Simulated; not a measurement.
La$_{2}$GaP$_{3}$

```yaml
crystal:
  lattice:
    - [6.10976, -3.13796, -0.50493]
    - [5.97553, 2.91907, -0.71317]
    - [-0.98169, -0.25314, 8.07775]
  atoms:
    - { symbol: La, position: [0.68924, 0.65468, 0.33393] }
    - { symbol: La, position: [0.32719, 0.32529, 0.19528] }
    - { symbol: Ga, position: [0.87070, 0.08271, 0.94498] }
    - { symbol: P, position: [0.85179, 0.86342, 0.14950] }
    - { symbol: P, position: [0.49700, 0.50017, 0.00806] }
    - { symbol: P, position: [0.15733, 0.14382, 0.38231] }
    - { symbol: La, position: [0.68928, 0.65465, 0.83393] }
    - { symbol: La, position: [0.32720, 0.32528, 0.69527] }
    - { symbol: Ga, position: [0.87068, 0.08271, 0.44498] }
    - { symbol: P, position: [0.85179, 0.86341, 0.64950] }
    - { symbol: P, position: [0.49698, 0.50018, 0.50806] }
    - { symbol: P, position: [0.15737, 0.14379, 0.88231] }
```

Space group P1; a cell that goes back to a database of computed crystals (as listed there, or changed since), not necessarily the ambient phase; started from the Li2HfO3-12 prototype, which need not be the ambient phase; changed on purpose from its base cell (shaken).

These are results of DFT, PBEsol, plane waves, PAW, not measurements.

What will maps of the valence pseudo-density and electron localisation function show?

Ga–P (2.52 Å): ρ is about 0.41 e/Å³ halfway; the ELF peaks at about 0.85 in the valence shell of P, 0.9 Å from its nucleus, and is about 0.70 at the midpoint.
La–P (2.85 Å): ρ is about 0.33 e/Å³ halfway; the ELF peaks at about 0.85 in the valence shell of P, 0.9 Å from its nucleus, and drops to about 0.30 between the two atoms.
La–P (2.97 Å): ρ is about 0.24 e/Å³ halfway; the ELF peaks at about 0.75 in the valence shell of P, 0.9 Å from its nucleus, and drops to about 0.20 between the two atoms.

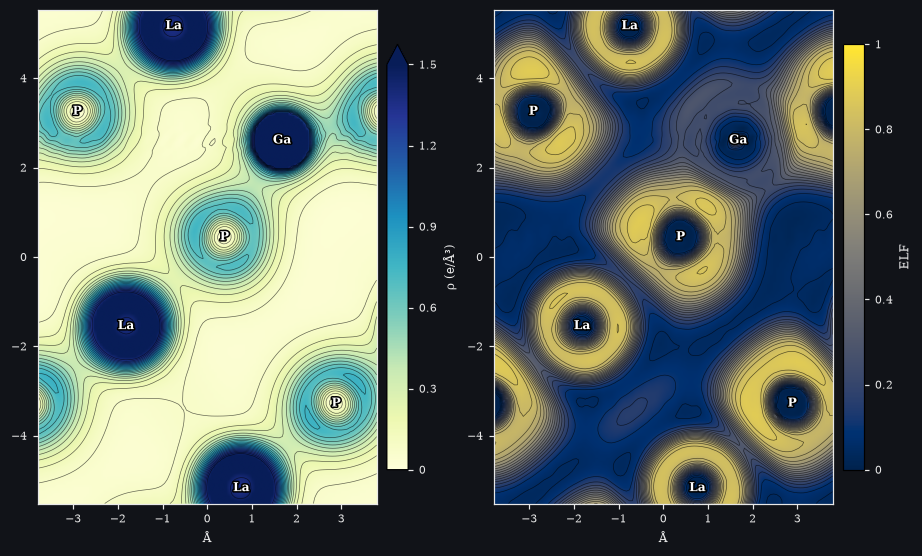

Computed valence pseudo-density and electron localisation function on the (011) plane of the calculation cell, in this order. 

In a PAW calculation such maps are meaningful between the atoms, not at the nuclei.

Cost: the PBEsol relaxation behind this (12 atoms in its input) took 74 s of wall time on one NVIDIA H100 GPU, with 2 threads of AMD EPYC 7R13 (Zen 3). The host was shared, so the time is rough. The program was a development build.
